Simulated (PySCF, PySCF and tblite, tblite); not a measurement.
# C7H13NS: a path driven as rotation about a bond, and NMR exchange

Aim: the barrier and rate of rotation about a bond in C7H13NS (`C=CC(=S)N(C)C(C)C`), and what it does to NMR lines.

Computed with tblite 0.8.0 (tight binding) and PySCF 2.14.0 (DFT, with response routines of our own); each step states its level. Atoms count from 0 throughout.

## 1. The molecule as given

22 atoms, charge 0, multiplicity 1; geometry from: force field or distance geometry start.

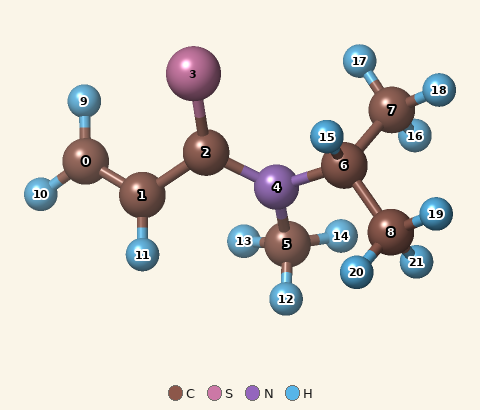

The starting geometry (carbon brown, sulfur pink, nitrogen purple, hydrogen blue), atoms numbered.

## 2. GFN2-xTB relaxation, start minimum

Job settings and geometry (Å):

```
{"job": {"xc": "GFN2-xTB", "basis": "xTB", "kind": "relax"}, "charge": 0, "multiplicity": 1}
C      3.633100    -0.568100     0.179700
C      2.527500     0.187600    -0.033200
C      1.286200     0.054700     0.794900
S      1.328500    -0.065800     2.468600
N      0.090600     0.105100     0.032900
C      0.099600    -0.133800    -1.425300
C     -1.245100     0.312800     0.644000
C     -1.958300    -1.019600     0.871800
C     -2.123700     1.274600    -0.146200
H      3.665100    -1.329500     0.956000
H      4.506100    -0.429500    -0.434200
H      2.519800     0.930900    -0.805200
H      0.057600     0.833200    -1.925900
H      1.002000    -0.675700    -1.744800
H     -0.761500    -0.731400    -1.707500
H     -1.110700     0.776300     1.640700
H     -2.197700    -1.515200    -0.077600
H     -1.351200    -1.720100     1.454000
H     -2.906500    -0.868100     1.411800
H     -3.044500     1.499100     0.409800
H     -1.608800     2.230800    -0.316600
H     -2.418500     0.871300    -1.119400
```

The run is started by

```
> OMP_NUM_THREADS=1 python ens_run.py task.json out
```

The driver reads the study from task.json and runs its stages one after another.

Log:

```text
step      E/eV     max force
  0    -755.14549    2.095
  1    -755.28657    1.478
  2    -755.34586    0.934
  3    -755.38558    0.413
  4    -755.41063    0.322
  5    -755.42265    0.312
  6    -755.44060    0.302
  7    -755.44932    0.238
  8    -755.45418    0.156
  9    -755.45723    0.141
 10    -755.46066    0.158
 11    -755.46403    0.140
 12    -755.46685    0.111
 13    -755.46876    0.084
 14    -755.47021    0.089
 15    -755.47154    0.094
 16    -755.47269    0.065
 17    -755.47375    0.072
 18    -755.47489    0.075
 19    -755.47618    0.091
 20    -755.47754    0.073
 21    -755.47886    0.080
 22    -755.48012    0.074
 23    -755.48133    0.090
 24    -755.48237    0.078
 25    -755.48308    0.060
 26    -755.48355    0.054
 27    -755.48397    0.050
 28    -755.48445    0.050
 29    -755.48499    0.055
 30    -755.48556    0.059
 31    -755.48609    0.054
 32    -755.48661    0.051
 33    -755.48717    0.056
 34    -755.48780    0.068
 35    -755.48848    0.070
 36    -755.48919    0.054
 37    -755.48991    0.054
 38    -755.49074    0.066
 39    -755.49175    0.074
 40    -755.49281    0.081
 41    -755.49373    0.082
 42    -755.49450    0.060
 43    -755.49511    0.054
 44    -755.49553    0.053
 45    -755.49588    0.044
 46    -755.49620    0.034
 47    -755.49647    0.030
 48    -755.49668    0.026
 49    -755.49684    0.032
 50    -755.49700    0.032
 51    -755.49720    0.033
 52    -755.49742    0.031
 53    -755.49761    0.037
 54    -755.49778    0.030
 55    -755.49793    0.030
 56    -755.49809    0.029
 57    -755.49827    0.029
 58    -755.49842    0.029
 59    -755.49853    0.024
 60    -755.49863    0.023
 61    -755.49870    0.025
 62    -755.49877    0.021
 63    -755.49884    0.020
 64    -755.49892    0.020
 65    -755.49901    0.025
 66    -755.49910    0.030
 67    -755.49920    0.027
 68    -755.49932    0.025
 69    -755.49944    0.021
 70    -755.49953    0.018
 71    -755.49961    0.019
 72    -755.49971    0.019
 73    -755.49984    0.023
 74    -755.49996    0.022
 75    -755.50004    0.019
 76    -755.50010    0.017
 77    -755.50015    0.018
 78    -755.50021    0.019
 79    -755.50026    0.016
 80    -755.50029    0.016
 81    -755.50032    0.016
 82    -755.50037    0.016
 83    -755.50043    0.018
 84    -755.50048    0.022
 85    -755.50054    0.025
 86    -755.50061    0.020
 87    -755.50068    0.017
 88    -755.50073    0.014
 89    -755.50075    0.010
 90    -755.50077    0.010
 91    -755.50079    0.008
 92    -755.50080    0.008
 93    -755.50082    0.009
 94    -755.50083    0.011
 95    -755.50084    0.012
 96    -755.50087    0.012
 97    -755.50091    0.015
 98    -755.50095    0.016
 99    -755.50100    0.014
100    -755.50104    0.015
101    -755.50108    0.014
102    -755.50112    0.014
103    -755.50115    0.012
104    -755.50117    0.009
105    -755.50120    0.011
106    -755.50123    0.015
107    -755.50126    0.017
108    -755.50129    0.014
109    -755.50132    0.013
110    -755.50134    0.011
111    -755.50137    0.015
112    -755.50141    0.013
113    -755.50144    0.014
114    -755.50148    0.014
115    -755.50150    0.012
116    -755.50152    0.010
117    -755.50154    0.009
118    -755.50156    0.013
119    -755.50158    0.014
120    -755.50160    0.011
121    -755.50162    0.010
122    -755.50164    0.010
123    -755.50166    0.011
124    -755.50168    0.009
125    -755.50169    0.010
126    -755.50171    0.009
127    -755.50173    0.008
128    -755.50174    0.009
129    -755.50175    0.008
130    -755.50176    0.006
131    -755.50177    0.007
132    -755.50178    0.007
133    -755.50179    0.006
134    -755.50180    0.008
135    -755.50181    0.009
136    -755.50182    0.009
137    -755.50183    0.006
138    -755.50184    0.005
139    -755.50184    0.005
140    -755.50185    0.006
141    -755.50185    0.006
142    -755.50186    0.008
143    -755.50187    0.009
144    -755.50188    0.008
145    -755.50189    0.009
146    -755.50190    0.008
147    -755.50191    0.012
148    -755.50193    0.014
149    -755.50195    0.012
150    -755.50197    0.011
151    -755.50199    0.008
152    -755.50200    0.009
153    -755.50201    0.008
154    -755.50202    0.007
155    -755.50203    0.005
156    -755.50203    0.004
157    -755.50204    0.005
158    -755.50204    0.005
159    -755.50204    0.005
160    -755.50204    0.003
161    -755.50204    0.003
```

Gain 0.357 eV; displacement 0.23 Å root mean square.

## 3. Relaxed scan, rotation

Job settings and geometry (Å):

```
{"job": {"xc": "GFN2-xTB", "basis": "xTB", "coordinate": [["t", [1, 2, 4, 5], 0.25], ["t", [1, 2, 4, 6], 0.25], ["t", [3, 2, 4, 5], 0.25], ["t", [3, 2, 4, 6], 0.25]], "kind": "drive"}, "charge": 0, "multiplicity": 1}
C      3.604493    -0.443927     0.346825
C      2.476799     0.082310    -0.113103
C      1.224670     0.071903     0.641994
S      1.285464     0.091499     2.298076
N      0.066089     0.086633    -0.040087
C      0.035449    -0.133678    -1.467792
C     -1.205286     0.253710     0.649646
C     -1.937376    -1.080819     0.784050
C     -2.067626     1.313882    -0.030926
H      3.631613    -0.944436     1.300453
H      4.525512    -0.389089    -0.206855
H      2.460412     0.586279    -1.070838
H      0.201723     0.795263    -2.022229
H      0.794164    -0.860479    -1.757790
H     -0.937141    -0.531198    -1.747819
H     -0.949639     0.605004     1.655298
H     -2.217801    -1.482917    -0.187449
H     -1.300091    -1.801246     1.290791
H     -2.840303    -0.944605     1.372342
H     -2.918673     1.541699     0.605018
H     -1.497188     2.227937    -0.178478
H     -2.445674     0.975662    -0.992751
```

Log:

```text
point  coordinate     E/eV
  0    -67.000     -755.45957
  1    -52.800     -755.33338
  2    -38.100     -755.13872
  3    -22.800     -754.94038
  4     -6.900     -754.79003
  5      9.800     -754.81012
  6     25.500     -754.98538
  7     40.500     -755.19213
  8     55.000     -755.35728
  9     69.300     -755.45685
 10     83.500     -755.46999
 11     97.900     -755.40996
```

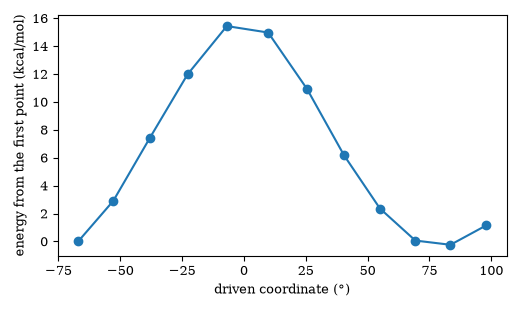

Energy along the scan.

## 4. Nudged elastic band, leg 1

Changed since step 3:

```diff
@@ -1,2 +1,2 @@
-{"job": {"xc": "GFN2-xTB", "basis": "xTB", "coordinate": [["t", [1, 2, 4, 5], 0.25], ["t", [1, 2, 4, 6], 0.25], ["t", [3, 2, 4, 5], 0.25], ["t", [3, 2, 4, 6], 0.25]], "kind": "drive"}, "charge": 0, "multiplicity": 1}
+{"job": {"xc": "GFN2-xTB", "basis": "xTB", "kind": "neb"}, "charge": 0, "multiplicity": 1}
 C      3.604493    -0.443927     0.346825
```

Log:

```text
image   E - E0 / eV
  0       0.0000
  1       0.0970
  2       0.3720
  3       0.7269
  4       0.4927
  5       0.1421
  6       0.0247
```

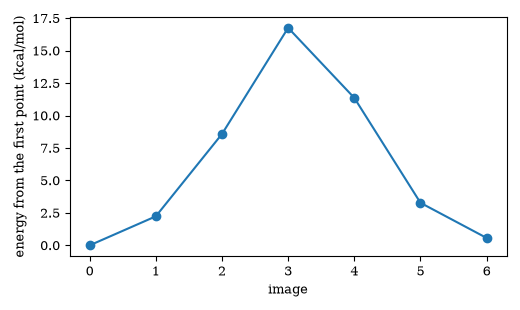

Energy along the band.

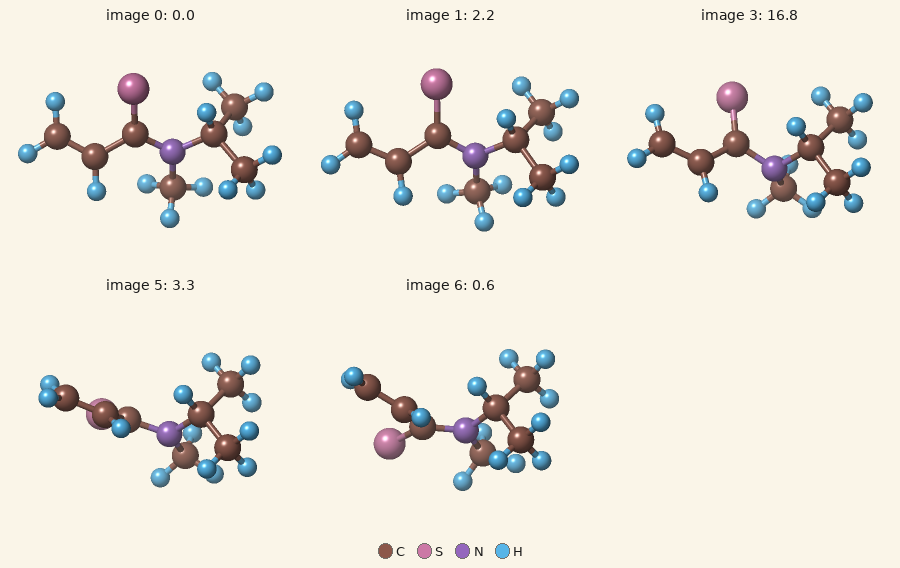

Images along the band, with energies in kcal/mol.

## 5. Saddle search, leg 1

Job settings and geometry (Å):

```
{"job": {"xc": "GFN2-xTB", "basis": "xTB", "kind": "saddle"}, "charge": 0, "multiplicity": 1}
C      3.585653     0.097723     0.657303
C      2.403389     0.361090     0.101949
C      1.239131    -0.488231     0.220886
S      1.253550    -1.896335     1.064668
N      0.091563     0.009017    -0.432504
C     -0.257204    -0.773790    -1.603150
C     -1.009272     0.358082     0.472992
C     -1.997947    -0.769983     0.768771
C     -1.725975     1.584051    -0.094772
H      3.739817    -0.805786     1.225039
H      4.421081     0.769530     0.564675
H      2.240699     1.267120    -0.466807
H     -1.110749    -0.315933    -2.096655
H      0.589951    -0.761607    -2.290233
H     -0.492884    -1.818878    -1.362206
H     -0.529453     0.652952     1.415133
H     -2.566485    -1.034727    -0.119159
H     -1.473868    -1.651438     1.130181
H     -2.692861    -0.444897     1.538962
H     -2.442329     1.960433     0.630458
H     -1.006088     2.367147    -0.317574
H     -2.259720     1.334461    -1.007958
```

Log:

```text
step      E/eV     max force
  0    -754.77514   0.0320
  1    -754.77381   0.0619
  2    -754.77402   0.0154
  3    -754.77393   0.0307
  4    -754.77398   0.0047
  5    -754.77398   0.0030
lowest wavenumbers (cm-1): -126.4 68.9 77.0 155.6 173.5 199.9
```

Point group C1; 1 imaginary mode, 126i cm⁻¹, carried by S3, C1, C5. Steps downhill from it reached both ends.

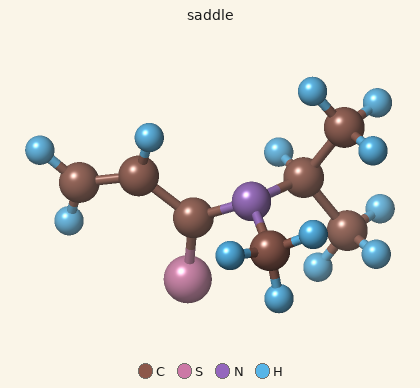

The saddle point.

## 6. Saddle search, other pyramid

Job settings and geometry (Å):

```
{"job": {"xc": "GFN2-xTB", "basis": "xTB", "kind": "saddle"}, "charge": 0, "multiplicity": 1}
C      3.582417     0.071930     0.680454
C      2.402092     0.361781     0.132860
C      1.235813    -0.489523     0.211970
S      1.251006    -1.934507     0.990887
N      0.096089     0.026836    -0.442206
C     -0.426898     1.206174     0.222692
C      0.233882     0.110395    -1.901640
C      0.865337     1.402932    -2.421568
C     -1.138109    -0.121755    -2.535455
H      3.727436    -0.845657     1.227631
H      4.425888     0.734801     0.598842
H      2.250247     1.281402    -0.416404
H     -1.329122     1.530799    -0.289161
H     -0.687699     0.932378     1.245992
H      0.291806     2.034801     0.257743
H      0.882934    -0.729815    -2.180621
H      0.211843     2.253692    -2.244920
H      1.821200     1.584661    -1.935895
H      1.036294     1.315558    -3.491532
H     -1.030157    -0.244945    -3.609734
H     -1.593756    -1.017563    -2.122427
H     -1.799381     0.720970    -2.352240
```

Log:

```text
step      E/eV     max force
  0    -754.41831   0.6300
  1    -754.53775   0.3488
  2    -754.59889   0.2166
  3    -754.62663   0.1184
  4    -754.63603   0.1421
  5    -754.63423   0.2172
  6    -754.63850   0.0273
  7    -754.63771   0.1319
  8    -754.63864   0.0071
  9    -754.63864   0.0022
lowest wavenumbers (cm-1): -141.5 43.7 66.5 150.3 173.3 189.7
```

Point group C1; 1 imaginary mode, 142i cm⁻¹, carried by S3, C1, C5. It was not shown to link both ends.

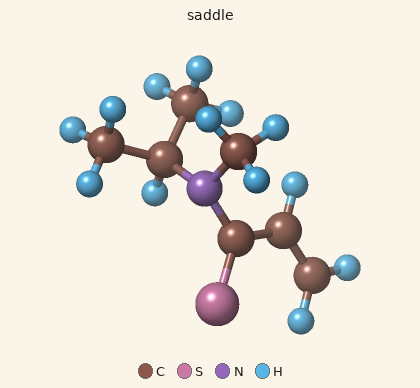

The saddle point.

## 7. Shieldings, start: revPBE/pcSseg-1 in tetrahydrofuran

Job settings and geometry (Å):

```
{"job": {"kind": "nmr", "xc": "revPBE", "basis": "pcSseg-1", "solvent": "tetrahydrofuran", "pop": false}, "charge": 0, "multiplicity": 1}
C      3.604493    -0.443927     0.346825
C      2.476799     0.082310    -0.113103
C      1.224670     0.071903     0.641994
S      1.285464     0.091499     2.298076
N      0.066089     0.086633    -0.040087
C      0.035449    -0.133678    -1.467792
C     -1.205286     0.253710     0.649646
C     -1.937376    -1.080819     0.784050
C     -2.067626     1.313882    -0.030926
H      3.631613    -0.944436     1.300453
H      4.525512    -0.389089    -0.206855
H      2.460412     0.586279    -1.070838
H      0.201723     0.795263    -2.022229
H      0.794164    -0.860479    -1.757790
H     -0.937141    -0.531198    -1.747819
H     -0.949639     0.605004     1.655298
H     -2.217801    -1.482917    -0.187449
H     -1.300091    -1.801246     1.290791
H     -2.840303    -0.944605     1.372342
H     -2.918673     1.541699     0.605018
H     -1.497188     2.227937    -0.178478
H     -2.445674     0.975662    -0.992751
```

Log:

```text
coarse grid: 18352 points
cycle   1  E = -727.0862035680  dE =  8.268e-01  |g| = 6.405e-01  |ddm| = 4.273e+00
cycle   2  E = -726.9122147546  dE =  1.740e-01  |g| = 1.054e+00  |ddm| = 1.689e+00
cycle   3  E = -727.1700328644  dE = -2.578e-01  |g| = 3.420e-01  |ddm| = 1.216e+00
cycle   4  E = -727.1995449232  dE = -2.951e-02  |g| = 7.842e-02  |ddm| = 4.444e-01
cycle   5  E = -727.2008813511  dE = -1.336e-03  |g| = 3.661e-02  |ddm| = 1.083e-01
cycle   6  E = -727.2011869493  dE = -3.056e-04  |g| = 1.104e-02  |ddm| = 4.303e-02
cycle   7  E = -727.2012145098  dE = -2.756e-05  |g| = 3.825e-03  |ddm| = 1.346e-02
cycle   8  E = -727.2012173867  dE = -2.877e-06  |g| = 1.399e-03  |ddm| = 3.742e-03
final grid: 171032 points
cycle   9  E = -727.2668756144  dE = -8.695e-05  |g| = 1.931e-02  |ddm| = 7.696e-02
cycle  10  E = -727.2664970823  dE =  3.785e-04  |g| = 4.021e-02  |ddm| = 6.539e-02
cycle  11  E = -727.2669533500  dE = -4.563e-04  |g| = 1.024e-02  |ddm| = 5.479e-02
cycle  12  E = -727.2669784644  dE = -2.511e-05  |g| = 1.344e-03  |ddm| = 9.314e-03
cycle  13  E = -727.2669788970  dE = -4.326e-07  |g| = 6.347e-04  |ddm| = 1.861e-03
cycle  14  E = -727.2669789988  dE = -1.018e-07  |g| = 1.606e-04  |ddm| = 7.000e-04
cycle  15  E = -727.2669790042  dE = -5.362e-09  |g| = 8.187e-05  |ddm| = 2.141e-04
cycle  16  E = -727.2669790056  dE = -1.416e-09  |g| = 2.618e-05  |ddm| = 8.121e-05
cycle  17  E = -727.2669790058  dE = -1.819e-10  |g| = 4.371e-06  |ddm| = 3.381e-05
converged SCF energy = -727.2669790058

GIAO shielding tensors (ppm)
atom      isotropic    diamagn.    paramagn.     s11        s22        s33       span
  0 C       47.305     251.490    -204.185    -55.491     35.246    162.160    217.651
  1 C       44.223     255.234    -211.011    -64.005     47.465    149.209    213.214
  2 C       -8.350     253.584    -261.934   -119.370     -7.064    101.385    220.755
  3 S      246.781    1060.730    -813.948   -161.382    233.013    668.713    830.095
  4 N       71.773     333.697    -261.925    -67.197    120.832    161.682    228.879
  5 C      148.739     249.613    -100.874    128.984    142.890    174.343     45.360
  6 C      126.180     244.449    -118.269     98.792    124.902    154.846     56.053
  7 C      163.974     247.760     -83.786    145.153    160.601    186.168     41.015
  8 C      161.476     247.872     -86.396    146.308    153.268    184.853     38.545
  9 H       24.950      32.479      -7.529     20.451     24.245     30.154      9.703
 10 H       25.733      27.548      -1.815     23.436     25.590     28.173      4.737
 11 H       24.804      32.667      -7.863     20.912     23.529     29.969      9.057
 12 H       28.530      31.784      -3.255     24.979     25.603     35.008     10.029
 13 H       28.616      32.299      -3.682     24.166     28.056     33.627      9.461
 14 H       28.410      32.753      -4.343     23.644     29.036     32.549      8.905
 15 H       25.564      32.934      -7.370     19.795     24.951     31.946     12.151
 16 H       30.553      31.438      -0.885     26.740     29.973     34.947      8.207
 17 H       30.465      31.520      -1.055     25.400     29.731     36.264     10.864
 18 H       30.721      29.522       1.198     26.736     27.876     37.549     10.812
 19 H       30.497      29.148       1.349     26.260     27.950     37.280     11.021
 20 H       30.604      31.209      -0.605     26.463     28.342     37.006     10.542
 21 H       30.443      31.221      -0.778     27.119     29.518     34.692      7.573
```

Wall time 31 s (1 thread of Arm Neoverse V2, shared host); peak memory 0.94 GiB.

This run: HOMO -4.76 eV, LUMO -2.32 eV; dipole 6.28 D.

## 8. Shieldings, saddle of leg 1: revPBE/pcSseg-1 in tetrahydrofuran

Job settings and geometry (Å):

```
{"job": {"kind": "nmr", "xc": "revPBE", "basis": "pcSseg-1", "solvent": "tetrahydrofuran", "pop": false}, "charge": 0, "multiplicity": 1}
C      3.582417     0.071930     0.680454
C      2.402092     0.361781     0.132860
C      1.235813    -0.489523     0.211970
S      1.251006    -1.934507     0.990887
N      0.096089     0.026836    -0.442206
C     -0.261425    -0.753586    -1.612492
C     -1.003118     0.378850     0.465398
C     -1.963708    -0.764569     0.796409
C     -1.756102     1.573733    -0.120475
H      3.727436    -0.845657     1.227631
H      4.425888     0.734801     0.598842
H      2.250247     1.281402    -0.416404
H     -1.109486    -0.285234    -2.105263
H      0.586581    -0.745828    -2.298750
H     -0.506544    -1.796774    -1.375717
H     -0.518945     0.705647     1.394824
H     -2.532001    -1.061792    -0.081517
H     -1.417926    -1.626628     1.172647
H     -2.660618    -0.438909     1.564488
H     -2.454195     1.964290     0.615077
H     -1.056405     2.358973    -0.393423
H     -2.317097     1.284764    -1.005243
```

Log:

```text
coarse grid: 18352 points
cycle   1  E = -727.0562435649  dE =  7.761e-01  |g| = 6.297e-01  |ddm| = 4.320e+00
cycle   2  E = -726.9406667688  dE =  1.156e-01  |g| = 9.281e-01  |ddm| = 1.539e+00
cycle   3  E = -727.1572670139  dE = -2.166e-01  |g| = 1.720e-01  |ddm| = 9.490e-01
cycle   4  E = -727.1633276742  dE = -6.061e-03  |g| = 7.924e-02  |ddm| = 2.487e-01
cycle   5  E = -727.1648680953  dE = -1.540e-03  |g| = 2.957e-02  |ddm| = 1.109e-01
cycle   6  E = -727.1650833024  dE = -2.152e-04  |g| = 9.467e-03  |ddm| = 4.373e-02
cycle   7  E = -727.1651015151  dE = -1.821e-05  |g| = 4.572e-03  |ddm| = 1.350e-02
cycle   8  E = -727.1651072848  dE = -5.770e-06  |g| = 1.423e-03  |ddm| = 5.434e-03
final grid: 171032 points
cycle   9  E = -727.2307099461  dE = -4.629e-05  |g| = 2.059e-02  |ddm| = 6.277e-02
cycle  10  E = -727.2300659017  dE =  6.440e-04  |g| = 4.916e-02  |ddm| = 7.657e-02
cycle  11  E = -727.2308044668  dE = -7.386e-04  |g| = 9.779e-03  |ddm| = 6.459e-02
cycle  12  E = -727.2308313234  dE = -2.686e-05  |g| = 1.043e-03  |ddm| = 9.530e-03
cycle  13  E = -727.2308315916  dE = -2.683e-07  |g| = 6.264e-04  |ddm| = 1.801e-03
cycle  14  E = -727.2308316944  dE = -1.028e-07  |g| = 1.629e-04  |ddm| = 7.144e-04
cycle  15  E = -727.2308317009  dE = -6.525e-09  |g| = 4.676e-05  |ddm| = 1.746e-04
cycle  16  E = -727.2308317014  dE = -5.016e-10  |g| = 1.396e-05  |ddm| = 4.941e-05
converged SCF energy = -727.2308317014

GIAO shielding tensors (ppm)
atom      isotropic    diamagn.    paramagn.     s11        s22        s33       span
  0 C       36.570     252.555    -215.985    -72.567     15.214    167.061    239.628
  1 C       34.771     248.866    -214.095    -64.207     44.421    124.097    188.304
  2 C      -78.828     257.408    -336.235   -256.226    -71.842     91.585    347.812
  3 S     -389.466    1059.896   -1449.362  -1398.854   -575.032    805.488   2204.342
  4 N      137.016     328.987    -191.971     62.230    150.378    198.438    136.208
  5 C      142.189     247.922    -105.733    103.495    145.670    177.403     73.908
  6 C      120.891     245.277    -124.386     81.519    125.142    156.011     74.492
  7 C      165.803     248.799     -82.996    151.318    161.538    184.553     33.236
  8 C      157.583     247.402     -89.819    130.885    154.330    187.533     56.648
  9 H       23.806      32.538      -8.732     20.737     22.530     28.151      7.414
 10 H       25.198      27.290      -2.093     23.457     25.077     27.058      3.601
 11 H       24.947      33.053      -8.105     20.857     23.246     30.738      9.881
 12 H       28.756      32.361      -3.605     25.047     27.658     33.564      8.516
 13 H       29.376      30.999      -1.623     24.855     27.735     35.539     10.684
 14 H       29.070      31.689      -2.619     25.164     28.049     33.998      8.834
 15 H       28.845      33.918      -5.073     25.754     29.001     31.779      6.025
 16 H       30.445      31.565      -1.120     27.801     29.684     33.851      6.050
 17 H       29.169      31.748      -2.579     22.744     29.149     35.615     12.870
 18 H       31.067      30.050       1.017     26.672     28.816     37.713     11.041
 19 H       30.590      29.754       0.836     26.586     28.327     36.856     10.270
 20 H       30.672      31.577      -0.905     26.499     28.469     37.048     10.549
 21 H       30.287      31.457      -1.170     27.244     29.637     33.980      6.736
```

Wall time 29 s (1 thread of Arm Neoverse V2, shared host); peak memory 0.95 GiB.

In short: HOMO -4.81 eV, LUMO -3.49 eV; dipole 2.52 D.

[end of part 1 of 2]
